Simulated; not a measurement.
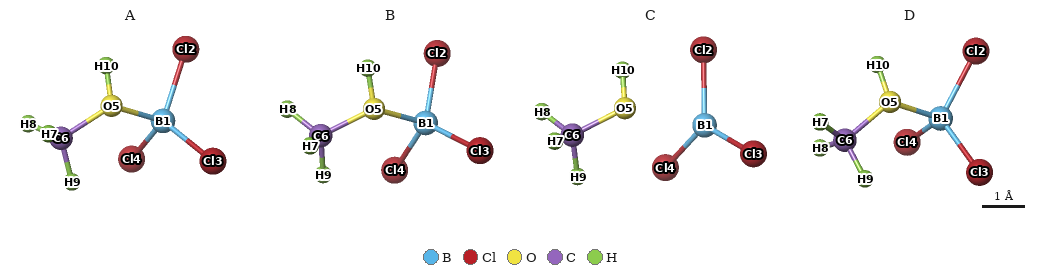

4 geometries from one relaxation of CH4BCl3O, in shuffled order. Style: ball-and-stick. Shown at a tilt.

The run was meant to prepare an end point of a later path (reaction) calculation, from a guessed geometry; whether the relaxed structure still is that end point isn't judged here.

These are results of RKS B3LYP/def2-SVP, not measurements. (no spin polarisation; force threshold 0.03 eV/Å; at most 50 steps)

Q: Order the frames from highest to lowest energy.

A: C, B, A, D. They are steps 0, 4, 8, 15, at +9.31 kcal/mol, +4.90 kcal/mol, +1.56 kcal/mol relative to the last. Over 14 accepted moves (15 points after the start) the energy falls by 9.31 kcal/mol. Largest force component: 0.96 eV/Å at the start, 0.029 eV/Å at the end. The line search rejected the trial step at point 12 of the run, counted from 0. The atom that moves furthest after the best rigid fit is H8 (1.03 Å). By element the largest moves are H 1.03 Å, Cl 0.93 Å, B 0.66 Å, O 0.46 Å, C 0.33 Å. Among the contacts that change: B1–O5 2.604 → 1.632 Å, B1–Cl4 1.754 → 1.833 Å, B1–Cl3 1.746 → 1.817 Å, O5–C6 1.417 → 1.449 Å. New bonds form, among them: B1–O5 (2.60 → 1.63 Å). Bond angles that change, for instance: Cl3–B1–Cl4 121.4° → 114.1°, Cl2–B1–Cl4 118.4° → 113.5°, H7–C6–H8 108.0° → 112.2°. Among other motions, groups turn about O5–C6 by about 55°. Cost: 58 s on 4 threads of Intel(R) Xeon(R) Platinum 8259CL CPU @ 2.50GHz (Skylake/Cascade Lake), on a shared host, peak memory 0.32 GiB.

Limits of the set-up: the start holds two separate molecules, 2.6 Å apart at their closest, whose relative position is a soft coordinate and is computed without a dispersion correction.
